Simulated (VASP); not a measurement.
# NdH2 with PBEsol + U: from relaxation to properties, part 8 of 10

Wanted: the relaxed cell of NdH2 and its properties. The start is a cell from a database of measured crystal structures.

VASP 6.6.1, plane waves and PAW; the level of theory is named at each step.

Still holding for the runs below: The magnetic order comes from the search above, where another run lay slightly lower; longer or canted patterns were not tried. DFT+U on an f shell has many metastable occupations, and no search among them was made.

So far, moment of the cell, from the last line of the log (μB): step 2 (magnetic order: ferromagnetic) 3.19; step 6 (full relaxation (PBEsol + U)) 3.23; step 7 (second relaxation) 3.24; step 9 (bands along the symmetry lines (PBEsol + U)) 3.24.

## Step 10: Total and projected DOS (PBEsol + U)

Level of this step: PBEsol, DFT+U (Nd f 5 eV), spin-polarised from a ferromagnetic start; plane waves and PAW (Nd, H) (VASP).

Here the states are counted by energy and projected on the atoms. The mesh is finer than in the run before.

Contents of INCAR:

```
SYSTEM = NdH2
PREC = Accurate
ENCUT = 440
EDIFF = 1E-06
NELM = 150
ISMEAR = -5
SIGMA = 0.05
LREAL = .FALSE.
ALGO = Normal
GGA = PS
NBANDS = 24
ISPIN = 2
MAGMOM = 2.91 -0.011 -0.011
LDAU = .TRUE.
LDAUTYPE = 2
LDAUL = 3 -1
LDAUU = 5 0
LDAUJ = 0 0
LDAUPRINT = 1
LASPH = .TRUE.
LMAXMIX = 6
AMIX = 0.2
BMIX = 1E-04
AMIX_MAG = 0.8
BMIX_MAG = 1E-04
LORBIT = 11
LWAVE = .FALSE.
LCHARG = .FALSE.
KPAR = 8
NEDOS = 2001
```

Contents of POSCAR:

```
NdH2
1.0
    0.0000000000      2.6946752964      2.6946752964
    2.6946752964      0.0000000000      2.6946752964
    2.6946752964      2.6946752964      0.0000000000
Nd H
1 2
Direct
    0.0000000000      0.0000000000      0.0000000000
    0.2500000000      0.2500000000      0.2500000000
    0.7500000000      0.7500000000      0.7500000000
```

Contents of KPOINTS:

```
Automatic mesh
0
Gamma
13 13 13
0 0 0
```

The projector-augmented-wave data sets are Nd and H (PBE family, release 64).

Started as:

```console
$ mpirun -np 8 vasp_std
```

The program printed:

```text
[... set-up lines as in an earlier step ...]
 entering main loop
       N       E                     dE             d eps       ncg     rms          rms(c)
DAV:   1     0.769455905169E+02    0.76946E+02   -0.53768E+03 11856   0.139E+03
DAV:   2    -0.844834606295E+01   -0.85394E+02   -0.77261E+02 13264   0.237E+02
DAV:   3    -0.139697988693E+02   -0.55215E+01   -0.54579E+01 11784   0.650E+01
DAV:   4    -0.141255522247E+02   -0.15575E+00   -0.15520E+00 13376   0.529E+00
DAV:   5    -0.141472448543E+02   -0.21693E-01   -0.21674E-01 10784   0.137E+00    0.446E+01
DAV:   6    -0.131147379663E+02    0.10325E+01   -0.27140E+01 12416   0.694E+01    0.723E+01
DAV:   7    -0.126827716953E+02    0.43197E+00   -0.29129E+00 12088   0.355E+01    0.461E+01
DAV:   8    -0.134909508973E+02   -0.80818E+00   -0.86632E+00 11816   0.310E+01    0.170E+01
DAV:   9    -0.141721418879E+02   -0.68119E+00   -0.81067E-01 13456   0.761E+00    0.122E+01
DAV:  10    -0.146779086617E+02   -0.50577E+00   -0.68849E-02 12832   0.221E+00    0.507E+00
DAV:  11    -0.146774998213E+02    0.40884E-03   -0.45017E-02 12568   0.306E+00    0.372E+00
DAV:  12    -0.146633731079E+02    0.14127E-01   -0.83544E-03 14336   0.111E+00    0.336E+00
DAV:  13    -0.145767410645E+02    0.86632E-01   -0.14203E-01 11528   0.602E+00    0.272E+00
DAV:  14    -0.145708449942E+02    0.58961E-02   -0.24462E-02 14208   0.184E+00    0.234E+00
DAV:  15    -0.145703931046E+02    0.45189E-03   -0.54045E-03 12888   0.123E+00    0.164E+00
DAV:  16    -0.145681896165E+02    0.22035E-02   -0.71400E-03 12456   0.158E+00    0.678E-01
DAV:  17    -0.145668228577E+02    0.13668E-02   -0.35227E-03 14128   0.894E-01    0.383E-01
DAV:  18    -0.145663728426E+02    0.45002E-03   -0.22784E-03 12704   0.784E-01    0.749E-02
DAV:  19    -0.145664423989E+02   -0.69556E-04   -0.21579E-04 13080   0.915E-02    0.448E-02
DAV:  20    -0.145664712142E+02   -0.28815E-04   -0.15873E-04 12072   0.202E-01    0.124E-01
DAV:  21    -0.145664542449E+02    0.16969E-04   -0.25620E-05 11992   0.871E-02    0.453E-02
DAV:  22    -0.145664482102E+02    0.60347E-05   -0.26326E-05 12592   0.865E-02    0.210E-02
DAV:  23    -0.145664491477E+02   -0.93749E-06   -0.49651E-06 13600   0.264E-02
   1 F= -.14566449E+02 E0= -.14566449E+02  d E =0.000000E+00  mag=     3.2316
 -----------------------------------------------------------------------------
|                                                                             |
|           W    W    AA    RRRRR   N    N  II  N    N   GGGG   !!!           |
|           W    W   A  A   R    R  NN   N  II  NN   N  G    G  !!!           |
|           W    W  A    A  R    R  N N  N  II  N N  N  G       !!!           |
|           W WW W  AAAAAA  RRRRR   N  N N  II  N  N N  G  GGG   !            |
|           WW  WW  A    A  R   R   N   NN  II  N   NN  G    G                |
|           W    W  A    A  R    R  N    N  II  N    N   GGGG   !!!           |
|                                                                             |
|     Tetrahedron method does not include variations of the Fermi             |
|     occupations, so forces and stress will be inaccurate. We suggest        |
|     using a different smearing scheme ISMEAR = 1 or 2 for metals in         |
|     relaxations.                                                            |
|                                                                             |
 -----------------------------------------------------------------------------
```

It took 40 s on 8 MPI ranks of AMD EPYC 7R43, shared host; peak memory 1.9 GiB; 5.2 min of CPU time.

OUTCAR, selected parts (step 10):

```text
   k-points           NKPTS =     84   k-points in BZ     NKDIM =     84   number of bands    NBANDS=     24

   NELECT =      16.0000    total number of electrons

atom =   1  type =  1  l = 3

 onsite density matrix

spin component  1

  0.3750 -0.0000 -0.4629  0.0000  0.0000  0.0000  0.0000
 -0.0000  0.0194  0.0000 -0.0000  0.0000  0.0000 -0.0000
 -0.4629  0.0000  0.6140 -0.0000 -0.0000  0.0000 -0.0000
  0.0000 -0.0000 -0.0000  0.0165 -0.0000  0.0000  0.0000
  0.0000  0.0000 -0.0000 -0.0000  0.6140  0.0000  0.4629
  0.0000  0.0000  0.0000  0.0000  0.0000  0.9725  0.0000
  0.0000 -0.0000 -0.0000  0.0000  0.4629  0.0000  0.3750

spin component  2

  0.0033  0.0000  0.0024  0.0000 -0.0000 -0.0000 -0.0000
  0.0000  0.0151  0.0000 -0.0000  0.0000  0.0000 -0.0000
  0.0024  0.0000  0.0020  0.0000  0.0000 -0.0000 -0.0000
  0.0000 -0.0000  0.0000  0.0051 -0.0000  0.0000  0.0000
 -0.0000  0.0000  0.0000 -0.0000  0.0020  0.0000 -0.0024
 -0.0000  0.0000 -0.0000  0.0000  0.0000  0.0001  0.0000
 -0.0000 -0.0000 -0.0000  0.0000 -0.0024  0.0000  0.0033

 occupancies and eigenvectors

  o =  0.0001  v =  0.0000  0.0000  0.0000  0.0000  0.0000  0.0000  0.0000  0.6123 -0.0000 -0.7905  0.0000  0.0072 -0.0001  0.0056      0.0000  0.0000  0.0000  0.0000  0.0000  0.0000  0.0000  0.0000  0.0000  0.0000  0.0000  0.0000  0.0000  0.0000
  o =  0.0001  v =  0.0000  0.0000  0.0000  0.0000  0.0000  0.0000  0.0000 -0.0056  0.0000  0.0072 -0.0000  0.7905 -0.0002  0.6123      0.0000  0.0000  0.0000  0.0000  0.0000  0.0000  0.0000  0.0000  0.0000  0.0000  0.0000  0.0000  0.0000  0.0000
  o =  0.0001  v =  0.0000  0.0000  0.0000  0.0000  0.0000  0.0000  0.0000 -0.0000  0.0000  0.0001  0.0000 -0.0002 -1.0000 -0.0001      0.0000  0.0000  0.0000  0.0000  0.0000  0.0000  0.0000  0.0000  0.0000  0.0000  0.0000  0.0000  0.0000  0.0000
  o =  0.0051  v =  0.0000  0.0000  0.0000  0.0000  0.0000  0.0000  0.0000 -0.0000 -0.0000 -0.0000 -0.0000  0.6124  0.0000 -0.7906      0.0000  0.0000  0.0000  0.0000  0.0000  0.0000  0.0000  0.0000  0.0000  0.0000  0.0000  0.0000  0.0000  0.0000
  o =  0.0051  v =  0.0000  0.0000  0.0000  0.0000  0.0000  0.0000  0.0000  0.7906  0.0000  0.6124 -0.0000  0.0000 -0.0000 -0.0000      0.0000  0.0000  0.0000  0.0000  0.0000  0.0000  0.0000  0.0000  0.0000  0.0000  0.0000  0.0000  0.0000  0.0000
  o =  0.0051  v =  0.0000  0.0000  0.0000  0.0000  0.0000  0.0000  0.0000 -0.0000 -0.0000 -0.0000 -1.0000 -0.0000 -0.0000  0.0000      0.0000  0.0000  0.0000  0.0000  0.0000  0.0000  0.0000  0.0000  0.0000  0.0000  0.0000  0.0000  0.0000  0.0000
  o =  0.0151  v =  0.0000  0.0000  0.0000  0.0000  0.0000  0.0000  0.0000  0.0000 -1.0000  0.0000 -0.0000  0.0000  0.0000 -0.0000      0.0000  0.0000  0.0000  0.0000  0.0000  0.0000  0.0000  0.0000  0.0000  0.0000  0.0000  0.0000  0.0000  0.0000
  o =  0.0165  v = -0.7906 -0.0000 -0.6124 -0.0000 -0.0001  0.0000  0.0001  0.0000  0.0000  0.0000  0.0000  0.0000  0.0000  0.0000      0.0000  0.0000  0.0000  0.0000  0.0000  0.0000  0.0000  0.0000  0.0000  0.0000  0.0000  0.0000  0.0000  0.0000
  o =  0.0165  v =  0.0001 -0.0000  0.0001  0.0492 -0.6116 -0.0000  0.7896  0.0000  0.0000  0.0000  0.0000  0.0000  0.0000  0.0000      0.0000  0.0000  0.0000  0.0000  0.0000  0.0000  0.0000  0.0000  0.0000  0.0000  0.0000  0.0000  0.0000  0.0000
  o =  0.0165  v = -0.0000  0.0000 -0.0000  0.9988  0.0301 -0.0000 -0.0389  0.0000  0.0000  0.0000  0.0000  0.0000  0.0000  0.0000      0.0000  0.0000  0.0000  0.0000  0.0000  0.0000  0.0000  0.0000  0.0000  0.0000  0.0000  0.0000  0.0000  0.0000
  o =  0.0194  v = -0.0000  1.0000 -0.0000 -0.0000 -0.0000 -0.0000  0.0000  0.0000  0.0000  0.0000  0.0000  0.0000  0.0000  0.0000      0.0000  0.0000  0.0000  0.0000  0.0000  0.0000  0.0000  0.0000  0.0000  0.0000  0.0000  0.0000  0.0000  0.0000
  o =  0.9725  v =  0.0000 -0.0000  0.0000 -0.0000 -0.7878  0.0831 -0.6103  0.0000  0.0000  0.0000  0.0000  0.0000  0.0000  0.0000      0.0000  0.0000  0.0000  0.0000  0.0000  0.0000  0.0000  0.0000  0.0000  0.0000  0.0000  0.0000  0.0000  0.0000
  o =  0.9725  v =  0.6124  0.0000 -0.7906  0.0000  0.0000 -0.0000  0.0000  0.0000  0.0000  0.0000  0.0000  0.0000  0.0000  0.0000      0.0000  0.0000  0.0000  0.0000  0.0000  0.0000  0.0000  0.0000  0.0000  0.0000  0.0000  0.0000  0.0000  0.0000
  o =  0.9725  v = -0.0000  0.0000 -0.0000  0.0000 -0.0657 -0.9965 -0.0509  0.0000  0.0000  0.0000  0.0000  0.0000  0.0000  0.0000      0.0000  0.0000  0.0000  0.0000  0.0000  0.0000  0.0000  0.0000  0.0000  0.0000  0.0000  0.0000  0.0000  0.0000

 E-fermi :   4.1833

 spin component 1
 k-point     1 :       0.0000    0.0000    0.0000
  band No.  band energies     occupation
    ...
      5      -2.8736      1.00000
      6       0.1885      1.00000
      7       0.1885      1.00000
      8       0.1886      1.00000
      9       2.2631      1.00000
     10       5.1299      0.00000
     11       5.1299      0.00000
     12       5.1299      0.00000
     13       5.1939      0.00000
     14       5.1939      0.00000
    ...

 k-point     2 :       0.0769    0.0000    0.0000
  band No.  band energies     occupation
    ...
      5      -2.7336      1.00000
      6       0.1787      1.00000
      7       0.1788      1.00000
      8       0.1889      1.00000
      9       1.9846      1.00000
     10       5.1623      0.00000
     11       5.1728      0.00000
     12       5.1729      0.00000
     13       5.2348      0.00000
     14       5.2349      0.00000
    ...

  Total        0.0216557      0.0216557      0.0216557     -0.0000000     -0.0000000      0.0000000
  in kB        0.8866129      0.8866129      0.8866129     -0.0000000     -0.0000000      0.0000000
  external PRESSURE =       0.8866129 kB  Pullay stress =       0.0000000 kB

 POSITION                                       TOTAL-FORCE (eV/Angst)
 -----------------------------------------------------------------------------------
      0.00000      0.00000      0.00000        -0.000000      0.000000     -0.000000
      1.34734      1.34734      1.34734         0.000000      0.000000      0.000000
      4.04201      4.04201      4.04201         0.000000     -0.000000      0.000000
 -----------------------------------------------------------------------------------
    total drift:                               -0.000000     -0.000000      0.000000

  FREE ENERGIE OF THE ION-ELECTRON SYSTEM (eV)
  ---------------------------------------------------
  free  energy   TOTEN  =       -14.5664491477 eV

  energy  without entropy=      -14.5664491477  energy(sigma->0) =      -14.56644915

 magnetization (x)
# of ion       s       p       d       f       tot
--------------------------------------------------
    1       -0.011  -0.108   0.072   2.954   2.906
    2       -0.011   0.001   0.000   0.000  -0.011
    3       -0.011   0.001   0.000   0.000  -0.011
--------------------------------------------------
tot         -0.033  -0.107   0.072   2.954   2.885

[... 6 parts as in an earlier step ...]

[... 15 further parts left out ...]
```

With tetrahedra the forces and stress of a metal are not exact derivatives of the energy.

This step gave:

```yaml
scf_cycles: 23
irreducible_k_points: 84
fermi_energy: 4.183 eV
pressure: 0.08866 GPa
moment_of_the_cell_from_the_last_line_of_the_log: 3.232 μB
dos_at_the_fermi_level: 0.8952 states/eV/cell
```

The density of states has structure finer than the step of the table below, so its rows give means over 1 eV, whole bins alone (the curve runs from -12.0 to 3.18 eV). Peaks (eV: height): total up -4.1: 22.2, 1.2: 12.8, 1.5: 10.0; total down 2.8: 17.7; Nd f up -4.1: 21.0, 1.2: 11.7, 1.5: 8.63; Nd f down 2.8: 16.3; H s up -4.6: 0.320, -3.5: 0.36.

States under -12.0 eV and over 3.2 eV are left out. Density of states against energy, zero at the Fermi level; means over each step; values in states/eV/cell:

| energy (eV) | total up | total down | Nd f up | Nd f down | H s up | H s down |
| --- | --- | --- | --- | --- | --- | --- |
| -8 | 0 | 0 | 0 | 0 | 0 | 0 |
| -7 | 0.0192 | 0.00731 | 0 | 0 | 0.00389 | 0.00153 |
| -6 | 0.129 | 0.0873 | 2.2e-4 | 0 | 0.0277 | 0.0190 |
| -5 | 0.652 | 0.499 | 0.0120 | 0.00126 | 0.156 | 0.124 |
| -4 | 3.71 | 0.700 | 2.94 | 0.00637 | 0.188 | 0.190 |
| -3 | 0.472 | 0.690 | 0.0186 | 0.0157 | 0.133 | 0.202 |
| -2 | 0.0390 | 0.0143 | 0.00147 | 0.00123 | 0.00289 | 0.00457 |
| -1 | 0.345 | 0.162 | 0.0138 | 0.00192 | 0.00310 | 0.00192 |
| 0 | 0.459 | 0.431 | 0.0918 | 0.0136 | 0.00249 | 0.00294 |
| 1 | 3.59 | 0.336 | 2.99 | 0.0282 | 0.00216 | 0.00178 |
| 2 | 1.28 | 1.21 | 0.646 | 0.407 | 0.00155 | 0.00263 |

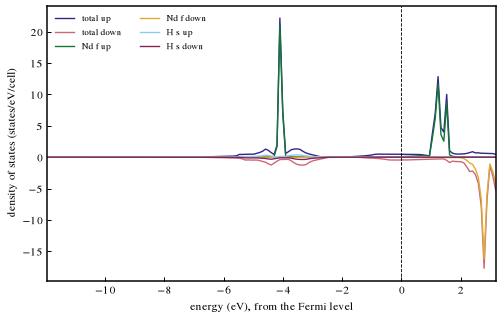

Density of states against energy. Down spins are drawn negative.

The finer mesh and the other smearing move the Fermi level by +0.02 eV from the 9×9×9 run, a small shift, which tests the Fermi level alone.

[end of part 8 of 10]

[Lines on the potential files, build, host, timing and source positions are cut from VASP's logs without a mark.]

[Logs are printed without paths, hosts, clocks, repeated set-up lines and the standing remarks that a program may print on its own settings, such as how far it seeks lower states.]

[Hosts, paths, dates, database ids (printed as entryN), source tags and the programs' standing remarks are cut or masked in the printed files.]

[A measured line is paired with the nearest computed mode of its activity, which favours agreement.]

[In band tables of VASP the shares of atoms and orbitals are scaled to a sum of 1 inside the atoms' spheres.]
